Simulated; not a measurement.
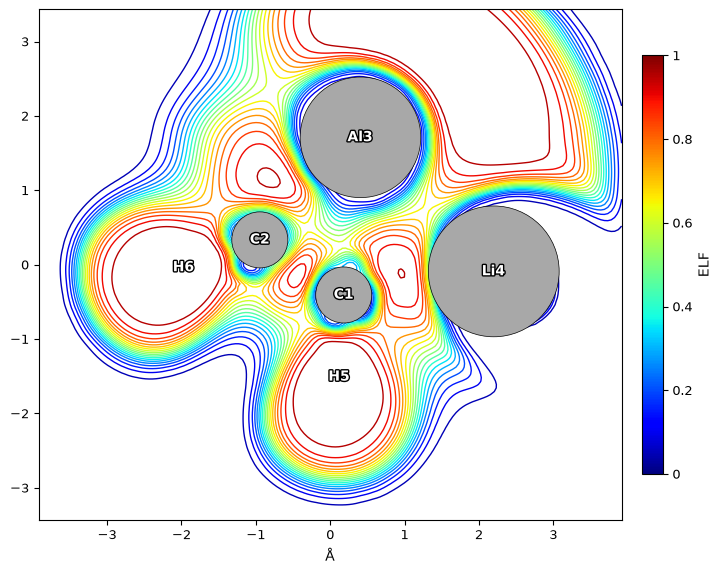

Figure 1: C2H2AlLi. Electron localisation function on the molecular plane. Grey discs cover the atomic cores.

Geometry: B3LYP-D3(BJ)/6-311G**.

All numbers below come from an electronic-structure code, isolated molecule in a Gaussian basis; Kohn-Sham density functional theory, functional PBE0.

```xyz
6

C    -0.1429   -1.3179    0.3605
C     0.5292   -0.1732    0.6025
Al    0.5896   -1.0167    2.3394
Li   -0.7173   -2.9813    1.3959
H    -0.5440   -1.5251   -0.6465
H     0.7395    0.6206   -0.1111
```

Read the bonding off the picture.

Answer.
- The plane passes through C, Al, Li and H nuclei.
- C–C (1.35 Å): the ELF peaks at about 0.90 between the atoms: localised, covalent bonding.
- C–Al (1.93 Å): the ELF peaks at about 0.85 between the atoms, as expected for a polar covalent bond.
- C–Li (2.04 Å): the ELF peaks at about 0.95 in the valence shell of C, 0.8 Å from its nucleus, and is about 0.90 at the midpoint.
- C–H (1.09 Å): the ELF climbs to about 1 towards the hydrogen, as it does in any bond to H (an ordinary covalent bond to hydrogen).
- C–Al (2.13 Å): the ELF peaks at about 0.65 in the valence shell of C, 0.7 Å from its nucleus, and is about 0.35 at the midpoint.

Cost: the run behind this (6 atoms in its input) needed 2.7 s on 2 threads of Arm Neoverse V1. The command was `dft run input.yaml --threads 2 --pin off --max-ram 4350MiB --events-out events.jsonl --progress --plain --runs-dir runs`. The host was shared with other jobs. The program was a development build.
